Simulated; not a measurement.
# Simulated STM of Ta(100)-c(2x2)-Pb, hollow site

Aim: Tersoff-Hamann images and vacuum spectra of Ta(100)-c(2x2)-Pb, hollow site.

Calculated with an electronic-structure code; plane-wave DFT, PBEsol, built-in PAW, in the first sound run; inputs show where later runs differ.

## 1. The structure

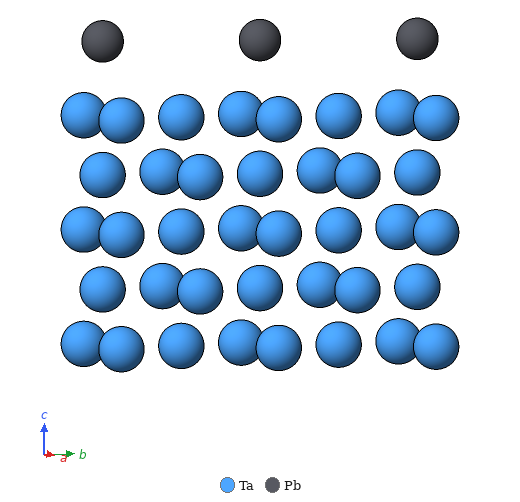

Start, viewed from the side, with the c axis up; tantalum blue, lead dark grey. 1×2×1 cells are drawn. Some periodic images of atoms are drawn too.

The cell holds 11 atoms: 10 Ta and 1 Pb. Cell: a = 4.681 Å, b = 4.681 Å, c = 25.835 Å, α = 90.0°, β = 90.0°, γ = 90.0°. Vacuum lies along c.

## 2. Relaxation

The structure is relaxed first, because levels and dipoles at a surface follow the positions of the outer atoms.

input.yaml

```yaml
crystal:
  lattice:
    - [4.6810468915, 0.0, 0.0]
    - [0.0, 4.6810468915, 0.0]
    - [0.0, 0.0, 25.835169068]
  atoms:
    - { symbol: Ta, position: [0.0, 0.0, 0.3290088785] }
    - { symbol: Ta, position: [0.5, 0.5, 0.3290088785] }
    - { symbol: Ta, position: [0.0, 0.5, 0.3930688424] }
    - { symbol: Ta, position: [0.5, 0.0, 0.3930688424] }
    - { symbol: Ta, position: [0.0, 0.0, 0.4571288064] }
    - { symbol: Ta, position: [0.5, 0.5, 0.4571288064] }
    - { symbol: Ta, position: [0.0, 0.5, 0.5211887704] }
    - { symbol: Ta, position: [0.5, 0.0, 0.5211887704] }
    - { symbol: Ta, position: [0.0, 0.0, 0.5852487344] }
    - { symbol: Ta, position: [0.5, 0.5, 0.5852487344] }
    - { symbol: Pb, position: [0.5, 0.0, 0.6709911215] }
kpoints:
  mp_grid: { grid: [6, 6, 1] }
hamiltonian:
  xc: pbesol
scf:
  occupations: { method: fermi_dirac, width: 0.1 }
  convergence: { dr2_threshold: 1.0e-08 }
efield:
  axis: 3
  dipole_correction: true
  ramp_position: 0.97
  ramp_width: 0.06
relax:
  f_tol: 0.015
  max_steps: 90
  constraints: [{ sites: [0, 1, 2, 3] }]
output:
  write_potential: true
  write_density: true
  volumetric_format: npy
```

On the command line:

```sh
dft run input.yaml --threads 4 --pin off --max-ram 6144MiB --backend cpu --events-out ev --progress --plain --runs-dir out
```

Numbers of over 12 decimals in the logs are rounded to 6 here.

What it wrote:

```text
Engine: dft, aarch64-unknown-linux-gnu
Pseudopotentials: kind: paw
Pseudopotential: Ta, paw, valence charge 13, recommended cutoff 420 eV (normal), Ta.paw
Pseudopotential: Pb, paw, valence charge 14, recommended cutoff 420 eV (normal), Pb.paw
Functional definition: PBEsol
  exchange = pbesol_x
  correlation = pbesol_c
Crystal: 11 atoms, lattice volume = 566.105 Å³
Basis set: ecut = 420 eV, 11039 PW (Γ), exchange–correlation on 64×64×360 points (8 copies of the dense FFT grid, shifted against one another)
Bands: 87, of which v1, the nominal top of the filled ones, is band 72 counted from 1 (71 counted from 0)
Symmetry: 8 space group operations
Space group: P4mm (ITA 99), of the structure as read, at distance tolerance 8.3e-5 Å
k-points: 10 of 36
Non-local potential: Ta, projectors of the file, l = 0: 3, l = 1: 2, l = 2: 2, l = 3: 1
Non-local potential: Pb, projectors of the file, l = 0: 2, l = 1: 2, l = 2: 2, l = 3: 2
PAW form: soft (Blöchl's): semilocal exchange-correlation on the pseudo side does not see the compensation charge
PAW frozen core: Ta, regenerated for the run's functional, and the local potential with it (the file was generated under x = pbe(κ = 0.804, μ = 0.219515), c = pbe(β = 0.066725))
PAW frozen core: Pb, regenerated for the run's functional, and the local potential with it (the file was generated under x = pbe(κ = 0.804, μ = 0.219515), c = pbe(β = 0.066725))
PAW one-centre angular grid: Ta, 590 points (default); XC on 64 Gauss nodes
PAW one-centre angular grid: Pb, 590 points (default); XC on 64 Gauss nodes
Initial density: superposition of atomic densities (neutral atoms: chi_scale 0, normalization atom), corrected by the library's trained network
Initial wavefunctions: pseudopotential atomic-orbital guess
Functional: x = pbesol(κ = 0.804, μ = 0.123457), c = pbesol(β = 0.046)
SCF iter   1: F=—  HF=-109812.632609 eV  |F-HF|=—  |Δ(HF+E_count)|=         —  Δρ=7.50e-3  dr2=6.67e0  ethr=1.77e-3  p=-0.025 e·Å  D=-8.10e-3 V/Å  ΔV_dip=0.21 eV  dr2_dipole=1.35e0  V_vac-E_F(+/−)=4.53/4.32 eV  ⟨swp⟩=10.6  Hψ=4477  notcnv=0
efield: sawtooth ramp at fractional position 0.9700 (set: `efield.ramp_position`, or a place that a band, a saddle search or an elastic batch's reference lends), width 0.0600; the density the first Hamiltonian is built on has a dipole p = -0.025 e·Å; the dipole correction subtracts the counter field D = -8.10e-3 V/Å, which shifts the + side's vacuum level by +0.21 eV against the − side's; the planar-averaged density in the ramp window peaks in size at 4.6e-5 e/Å³
preconditioner: auto → LDOS  [metal: Δε(μ)=0.029 eV  Ē_g=5.841 eV  σ=0.100 eV  W_gap=0.07  n_scr=112 (ndim 8)  ℏωp=12.5 eV  f_vac=0.534  D(μ)=10.82/eV (n_scr^D=58)  β→1.0]
SCF iter   2: F=—  HF=-109812.493897 eV  |F-HF|=—  |Δ(HF+E_count)|=   1.39e-1  Δρ=4.51e-3  dr2=1.84e0  ethr=1.77e-3  p=-0.038 e·Å  D=-1.22e-2 V/Å  ΔV_dip=0.31 eV  dr2_dipole=3.64e-1  V_vac-E_F(+/−)=4.18/3.87 eV  ⟨swp⟩=3.4  Hψ=1242  notcnv=0
SCF iter   3: F=—  HF=-109812.435351 eV  |F-HF|=—  |Δ(HF+E_count)|=   5.85e-2  Δρ=6.44e-4  dr2=2.84e-2  ethr=1.28e-3  p=-0.022 e·Å  D=-6.89e-3 V/Å  ΔV_dip=0.18 eV  dr2_dipole=7.12e-3  V_vac-E_F(+/−)=4.22/4.04 eV  ⟨swp⟩=2.1  Hψ=935  notcnv=0
SCF iter   4: F=—  HF=-109812.437167 eV  |F-HF|=—  |Δ(HF+E_count)|=   1.82e-3  Δρ=2.00e-4  dr2=1.05e-3  ethr=1.97e-5  p=-0.018 e·Å  D=-5.91e-3 V/Å  ΔV_dip=0.15 eV  dr2_dipole=7.33e-5  V_vac-E_F(+/−)=4.19/4.03 eV  ⟨swp⟩=1.9  Hψ=1014  notcnv=0
SCF iter   5: F=—  HF=-109812.437189 eV  |F-HF|=—  |Δ(HF+E_count)|=   2.20e-5  Δρ=5.93e-5  dr2=8.63e-5  ethr=7.31e-7  p=-0.017 e·Å  D=-5.31e-3 V/Å  ΔV_dip=0.14 eV  dr2_dipole=1.45e-5  V_vac-E_F(+/−)=4.18/4.04 eV  ⟨swp⟩=2.4  Hψ=1257  notcnv=0
SCF iter   6: F=—  HF=-109812.437331 eV  |F-HF|=—  |Δ(HF+E_count)|=   1.41e-4  Δρ=2.39e-5  dr2=2.54e-5  ethr=5.99e-8  p=-0.016 e·Å  D=-5.20e-3 V/Å  ΔV_dip=0.13 eV  dr2_dipole=8.32e-6  V_vac-E_F(+/−)=4.18/4.04 eV  ⟨swp⟩=2.5  Hψ=1249  notcnv=0
SCF iter   7: F=—  HF=-109812.437339 eV  |F-HF|=—  |Δ(HF+E_count)|=   7.92e-6  Δρ=5.39e-6  dr2=6.13e-7  ethr=1.76e-8  p=-0.016 e·Å  D=-5.06e-3 V/Å  ΔV_dip=0.13 eV  dr2_dipole=1.88e-8  V_vac-E_F(+/−)=4.18/4.04 eV  ⟨swp⟩=2.3  Hψ=1123  notcnv=0
SCF iter   8: F=—  HF=-109812.437615 eV  |F-HF|=—  |Δ(HF+E_count)|=   2.77e-4  Δρ=1.67e-6  dr2=5.80e-8  ethr=4.26e-10  p=-0.016 e·Å  D=-5.02e-3 V/Å  ΔV_dip=0.13 eV  dr2_dipole=3.10e-9  V_vac-E_F(+/−)=4.17/4.05 eV  ⟨swp⟩=3.1  Hψ=1630  notcnv=0
SCF iter   9: F=-109812.437615 eV  HF=-109812.437615 eV  |F-HF|=2.85e-9  |Δ(HF+E_count)|=   2.81e-8  Δρ=5.58e-7  dr2=3.40e-9  ethr=6.94e-12  p=-0.016 e·Å  D=-5.01e-3 V/Å  ΔV_dip=0.13 eV  dr2_dipole=4.57e-11  V_vac-E_F(+/−)=4.17/4.05 eV  ⟨swp⟩=11.5  Hψ=6582  notcnv=0
SCF 1 converged in 9 iterations: F = -109812.437615 eV  dr2 = 3.40e-9
  greatest PAW one-centre occupation: 1.000 electrons in one spin orbital (limit 2), on the Ta atom at site 6 (counted from 0), in its partial waves of l = 0
relax step   1: F+E_penalty+E_count = -109812.43761527 eV  Δ(F+E_penalty+E_count) = +0.000e0 eV  max|allowed force component| = 1.764e0 eV/Å  Δτ_max = 0.0000 Å  (9 SCF iters, accepted)
Initial density: handed on by an earlier stage of this run
Initial wavefunctions: those handed on with the density
iter 1 solved again at ethr=2.30e-3 eV; its pass at ethr=3.10e-3 eV (dr2=3.32e0 eV) is discarded
SCF iter   1: F=—  HF=-109812.919510 eV  |F-HF|=—  |Δ(HF+E_count)|=         —  Δρ=6.43e-3  dr2=3.36e0  ethr=2.30e-3  p=-0.016 e·Å  D=-5.01e-3 V/Å  ΔV_dip=0.13 eV  dr2_dipole=8.43e-1  V_vac-E_F(+/−)=4.23/4.10 eV  ⟨swp⟩=1.0  Hψ=3469  notcnv=0
efield: sawtooth ramp at fractional position 0.9700 (set: `efield.ramp_position`, or a place that a band, a saddle search or an elastic batch's reference lends), width 0.0600; the density the first Hamiltonian is built on has a dipole p = -0.016 e·Å; the dipole correction subtracts the counter field D = -5.01e-3 V/Å, which shifts the + side's vacuum level by +0.13 eV against the − side's; the planar-averaged density in the ramp window peaks in size at 5.2e-6 e/Å³
preconditioner: auto → LDOS  [metal: Δε(μ)=0.041 eV  Ē_g=5.841 eV  σ=0.100 eV  W_gap=0.10  n_scr=112 (ndim 8)  ℏωp=12.5 eV  f_vac=0.538  D(μ)=11.57/eV (n_scr^D=70)  β→1.0]
SCF iter   2: F=—  HF=-109812.821145 eV  |F-HF|=—  |Δ(HF+E_count)|=   9.84e-2  Δρ=2.27e-3  dr2=1.04e-1  ethr=2.30e-3  p=-0.022 e·Å  D=-7.17e-3 V/Å  ΔV_dip=0.19 eV  dr2_dipole=1.78e-3  V_vac-E_F(+/−)=4.24/4.05 eV  ⟨swp⟩=2.2  Hψ=931  notcnv=0
[...]
SCF iter   6: F=—  HF=-109813.028116 eV  |F-HF|=—  |Δ(HF+E_count)|=   2.80e-4  Δρ=7.34e-6  dr2=5.49e-7  ethr=5.23e-9  p=-0.048 e·Å  D=-1.52e-2 V/Å  ΔV_dip=0.39 eV  dr2_dipole=4.51e-8  V_vac-E_F(+/−)=4.45/4.06 eV  ⟨swp⟩=2.1  Hψ=1223  notcnv=0
SCF iter   7: F=—  HF=-109813.028116 eV  |F-HF|=—  |Δ(HF+E_count)|=   2.38e-7  Δρ=1.96e-6  dr2=3.63e-8  ethr=3.81e-10  p=-0.047 e·Å  D=-1.52e-2 V/Å  ΔV_dip=0.39 eV  dr2_dipole=5.76e-12  V_vac-E_F(+/−)=4.45/4.06 eV  ⟨swp⟩=2.3  Hψ=1292  notcnv=0
SCF iter   8: F=-109813.028116 eV  HF=-109813.028116 eV  |F-HF|=1.07e-8  |Δ(HF+E_count)|=   3.24e-8  Δρ=4.85e-7  dr2=2.25e-9  ethr=6.94e-12  p=-0.047 e·Å  D=-1.52e-2 V/Å  ΔV_dip=0.39 eV  dr2_dipole=6.27e-10  V_vac-E_F(+/−)=4.45/4.06 eV  ⟨swp⟩=11.4  Hψ=6690  notcnv=0
SCF 3 converged in 8 iterations: F = -109813.028116 eV  dr2 = 2.25e-9
relax step   3: F+E_penalty+E_count = -109813.02811582 eV  Δ(F+E_penalty+E_count) = -2.183e-1 eV  max|allowed force component| = 7.267e-1 eV/Å  Δτ_max = 0.1949 Å  (8 SCF iters, accepted)
[...]
relax step   4: F+E_penalty+E_count = -109813.13397709 eV  Δ(F+E_penalty+E_count) = -1.059e-1 eV  max|allowed force component| = 1.378e-1 eV/Å  Δτ_max = 0.1948 Å  (8 SCF iters, accepted)
[...]
relax step   5: F+E_penalty+E_count = -109813.14539270 eV  Δ(F+E_penalty+E_count) = -1.142e-2 eV  max|allowed force component| = 9.174e-2 eV/Å  Δτ_max = 0.0830 Å  (8 SCF iters, accepted)
SCF iter   1: F=—  HF=-109813.148577 eV  |F-HF|=—  |Δ(HF+E_count)|=         —  Δρ=9.11e-4  dr2=3.30e-2  ethr=1.91e-4  p=-0.063 e·Å  D=-2.03e-2 V/Å  ΔV_dip=0.52 eV  dr2_dipole=5.62e-4  V_vac-E_F(+/−)=4.55/4.03 eV  ⟨swp⟩=2.7  Hψ=1504  notcnv=0
efield: sawtooth ramp at fractional position 0.9700 (set: `efield.ramp_position`, or a place that a band, a saddle search or an elastic batch's reference lends), width 0.0600; the density the first Hamiltonian is built on has a dipole p = -0.063 e·Å; the dipole correction subtracts the counter field D = -2.03e-2 V/Å, which shifts the + side's vacuum level by +0.52 eV against the − side's; the planar-averaged density in the ramp window peaks in size at 2.2e-6 e/Å³
preconditioner: auto → LDOS  [metal: Δε(μ)=0.081 eV  Ē_g=5.914 eV  σ=0.100 eV  W_gap=0.20  n_scr=112 (ndim 8)  ℏωp=12.5 eV  f_vac=0.554  D(μ)=10.73/eV (n_scr^D=58)  β→1.0]
SCF iter   2: F=—  HF=-109813.146694 eV  |F-HF|=—  |Δ(HF+E_count)|=   1.88e-3  Δρ=2.52e-4  dr2=1.98e-3  ethr=2.29e-5  p=-0.063 e·Å  D=-2.01e-2 V/Å  ΔV_dip=0.52 eV  dr2_dipole=4.25e-4  V_vac-E_F(+/−)=4.56/4.04 eV  ⟨swp⟩=2.0  Hψ=1161  notcnv=0
SCF iter   3: F=—  HF=-109813.146650 eV  |F-HF|=—  |Δ(HF+E_count)|=   4.41e-5  Δρ=9.63e-5  dr2=3.51e-4  ethr=1.37e-6  p=-0.064 e·Å  D=-2.03e-2 V/Å  ΔV_dip=0.53 eV  dr2_dipole=1.82e-6  V_vac-E_F(+/−)=4.56/4.04 eV  ⟨swp⟩=2.0  Hψ=1169  notcnv=0
SCF iter   4: F=—  HF=-109813.146631 eV  |F-HF|=—  |Δ(HF+E_count)|=   1.84e-5  Δρ=2.47e-5  dr2=1.48e-5  ethr=2.44e-7  p=-0.063 e·Å  D=-2.02e-2 V/Å  ΔV_dip=0.52 eV  dr2_dipole=1.39e-9  V_vac-E_F(+/−)=4.56/4.04 eV  ⟨swp⟩=2.0  Hψ=1239  notcnv=0
SCF iter   5: F=—  HF=-109813.146813 eV  |F-HF|=—  |Δ(HF+E_count)|=   1.82e-4  Δρ=7.54e-6  dr2=1.32e-6  ethr=1.03e-8  p=-0.063 e·Å  D=-2.02e-2 V/Å  ΔV_dip=0.52 eV  dr2_dipole=2.19e-8  V_vac-E_F(+/−)=4.56/4.04 eV  ⟨swp⟩=2.1  Hψ=1371  notcnv=0
SCF iter   6: F=—  HF=-109813.147103 eV  |F-HF|=—  |Δ(HF+E_count)|=   2.90e-4  Δρ=2.01e-6  dr2=7.69e-8  ethr=9.17e-10  p=-0.063 e·Å  D=-2.02e-2 V/Å  ΔV_dip=0.52 eV  dr2_dipole=4.35e-9  V_vac-E_F(+/−)=4.56/4.04 eV  ⟨swp⟩=2.0  Hψ=1226  notcnv=0
SCF iter   7: F=-109813.147103 eV  HF=-109813.147103 eV  |F-HF|=5.22e-9  |Δ(HF+E_count)|=   5.91e-8  Δρ=5.36e-7  dr2=2.10e-9  ethr=6.94e-12  p=-0.063 e·Å  D=-2.02e-2 V/Å  ΔV_dip=0.52 eV  dr2_dipole=1.33e-10  V_vac-E_F(+/−)=4.56/4.04 eV  ⟨swp⟩=11.2  Hψ=6764  notcnv=0
SCF 6 converged in 7 iterations: F = -109813.147103 eV  dr2 = 2.10e-9
relax step   6: F+E_penalty+E_count = -109813.14710320 eV  Δ(F+E_penalty+E_count) = -1.710e-3 eV  max|allowed force component| = 5.722e-3 eV/Å  Δτ_max = 0.0175 Å  (7 SCF iters, accepted)
NSCF: frozen V_eff on 10 k-points
the band table was solved once a step of the walk had ended and its energy, with any forces and stress, was formed, with the checks that follow a solve (4152 applications of the Hamiltonian). They found nothing against the state; the energy, forces and stress were not computed again (output.eigenvalues in the input reference)
SCF converged after 7 iterations
Free energy (F): -109813.147103 eV
Harris-Foulkes:  -109813.147103 eV  (|F-HF|=5.22e-9)
Internal energy: -109812.784479 eV  (E = F + TS)
E sigma→0 (E₀):  -109812.965791 eV
Entropy (-TS):   -0.362624 eV (-32.966 meV/atom)
Fermi energy:    3.864981 eV
Dipole field:    D = -0.020222 V/Å  (p = -0.063264 e·Å, saw-weighted, corrected)
Work function:   Φ+ = 4.5611 eV   Φ− = 4.0386 eV
Levels:          The Fermi level and band energies are counted from a zero that moves with the ramp; work functions are not
--- Per-component energies (eV) ---
  E_band       = -3111.991446
  E_kinetic    = 3938.144169
  E_local      = -161014.467759  (includes V_loc(G=0)·N_el)
  E_nonlocal   = 526.685153
  E_hartree    = 78542.797924
  E_xc         = -2378.010061
  E_vxc        = -2156.836118  (∫ρ·V_xc dr)
  E_paw        = -92982.149884  (= ΣΔE_a)
  E_vpaw       = -1489.102296  (= ΣTr[D̂ρ^β])
  E_aug_tail   = 0.001435  (compensation charges beyond the density's cutoff)
  E_efield     = 0.000640  (sawtooth field / dipole correction)
  E_vefield    = -2.004211  (∫n·V_field dr)
  E_ewald      = 63552.015323
  E_core_change = 2.198581  (= ΣΔE_core)
  E_smearing   = -0.362624  (= −TS)
  E_closure    = 0.000000  (closes the sum)
  Σ components = -109813.147103   (vs F -109813.147103, Δ=0.00e0)
--- Forces (eV/Å), atoms counted from 1 ---
  atom   1  Ta     0.00000000     0.00000000     1.75172696
  atom   2  Ta     0.00000000     0.00000000     1.75172696
  atom   3  Ta     0.00000000     0.00000000    -1.64686011
  atom   4  Ta     0.00000000     0.00000000    -1.85937643
  atom   5  Ta     0.00000000     0.00000000    -0.00572177
  atom   6  Ta     0.00000000     0.00000000    -0.00572177
  atom   7  Ta     0.00000000     0.00000000     0.00450587
  atom   8  Ta     0.00000000     0.00000000     0.00337876
  atom   9  Ta     0.00000000     0.00000000     0.00222741
  atom  10  Ta     0.00000000     0.00000000     0.00222741
  atom  11  Pb    -0.00000000     0.00000000     0.00188971
  max |Σ_I F_I| component: 2.98e-6 eV/Å
--- Band table (eV; the first three rows and the last of 10) ---
  k-point 0: bands = [... 68 lower, 4.3357, 4.3357, 4.4674, 4.4674, 4.4761, 4.6035, 4.6035, 4.8761, ... 11 higher]
  k-point 1: bands = [... 68 lower, 3.8356, 3.9450, 3.9923, 4.1178, 4.1492, 4.3563, 4.5838, 4.7848, ... 11 higher]
  k-point 2: bands = [... 68 lower, 3.2118, 3.2823, 3.3260, 3.4828, 3.5051, 4.1167, 4.2434, 4.4033, ... 11 higher]
  k-point 9: bands = [... 68 lower, 3.4348, 3.4966, 3.5747, 3.5747, 4.2738, 4.2973, 4.2973, 4.3944, ... 11 higher]
--- Relaxed structure (6 steps of the walk, 6 accepted, 0 SCFs on fresh bases) ---
  F+E_penalty+E_count = -109813.14710320 eV   max|allowed force component| = 5.722e-3 eV/Å
  atoms:
    - { symbol: Ta, position: [0.0, 0.0, 0.329009] }
    - { symbol: Ta, position: [0.500000, 0.500000, 0.329009] }
    - { symbol: Ta, position: [0.0, 0.500000, 0.3930688424] }
    - { symbol: Ta, position: [0.500000, 0.0, 0.3930688424] }
    - { symbol: Ta, position: [0, 0.0, 0.455292] }
    - { symbol: Ta, position: [0.500000, 0.500000, 0.455292] }
    - { symbol: Ta, position: [0, 0.500000, 0.518471] }
    - { symbol: Ta, position: [0.500000, 0.0, 0.519707] }
    - { symbol: Ta, position: [0, 0.0, 0.577376] }
    - { symbol: Ta, position: [0.500000, 0.500000, 0.577376] }
    - { symbol: Pb, position: [0.500000, 0.0, 0.645827] }
```

It took 83 s on 4 threads of Arm Neoverse V1, shared host; peak memory 1.3 GiB; 5.2 min of CPU time.

The steps of the relaxation:

| step | energy less that of the first step (eV) | largest force component (eV/Å) |
| --- | --- | --- |
| 1 | 0.0000 | 1.7645 |
| 2 | -0.3722 | 1.4100 |
| 3 | -0.5905 | 0.7267 |
| 4 | -0.6964 | 0.1378 |
| 5 | -0.7078 | 0.0917 |
| 6 | -0.7095 | 0.0057 |

Forces are held to the 8 operations that the run works with; a distortion that breaks them can't arise in this run.

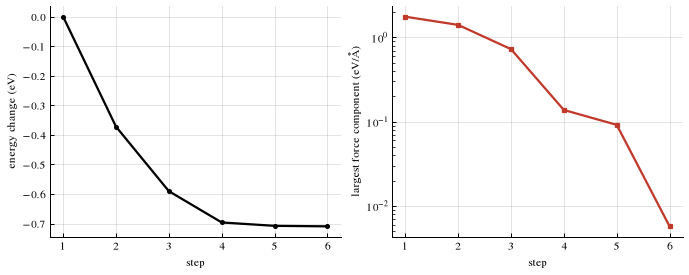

Energy and largest force along the relaxation.

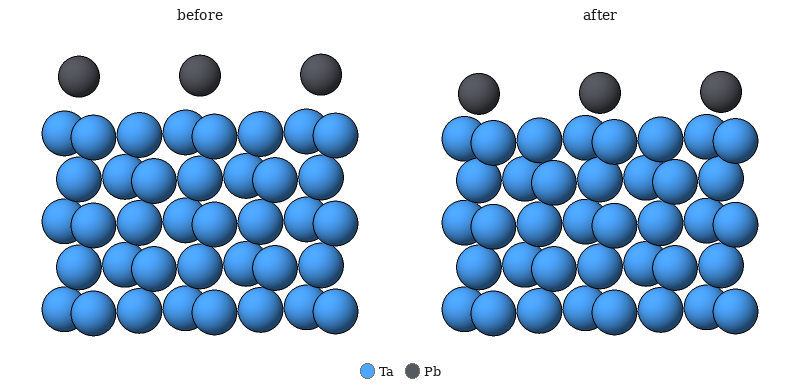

The structure before and after the relaxation, drawn at the same scale.

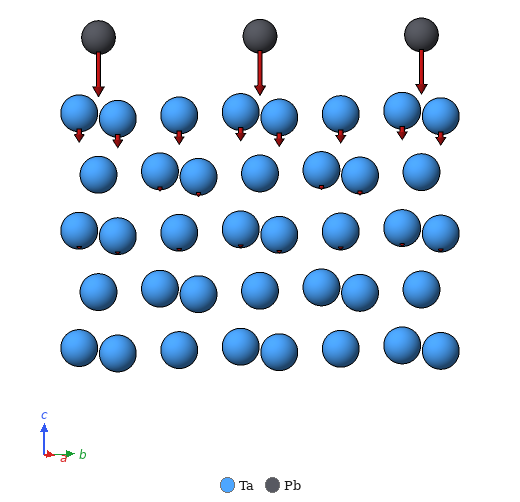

Displacements in the relaxation, exaggerated; the longest in the cell stands for 0.65 Å. 1×2×1 cells are drawn. Some periodic images of atoms are drawn too.

The atoms that moved most (Å):

| atom | dx | dy | dz | length |
| --- | --- | --- | --- | --- |
| Pb11 | 0.000 | 0.000 | -0.650 | 0.650 |
| Ta9 | 0.000 | 0.000 | -0.203 | 0.203 |
| Ta10 | 0.000 | 0.000 | -0.203 | 0.203 |
| Ta7 | 0.000 | 0.000 | -0.070 | 0.070 |
| Ta6 | 0.000 | 0.000 | -0.047 | 0.047 |
| Ta5 | 0.000 | 0.000 | -0.047 | 0.047 |
| Ta8 | 0.000 | 0.000 | -0.038 | 0.038 |

Numbers from this step:

```yaml
energy_at_zero_smearing: -109812.9658 eV
work_function_upper_face: 4.561 eV
work_function_lower_face: 4.039 eV
dipole_along_the_normal: -0.06326 e·Å
step_between_the_vacuum_levels: 0.5224 eV
```

The relaxation took 6 steps and lowered the energy by 0.71 eV; the largest force on the free atoms ends at 0.0057 eV/Å.

The work function of the upper face is 4.56 eV.

[end of part 1 of 3]

[Logs are printed without paths, hosts, clocks, repeated set-up lines and the standing remarks that a program may print on its own settings, such as how far it seeks lower states.]

[Hosts, paths, dates, database ids (printed as entryN), source tags and the programs' standing remarks are cut or masked in the printed files.]
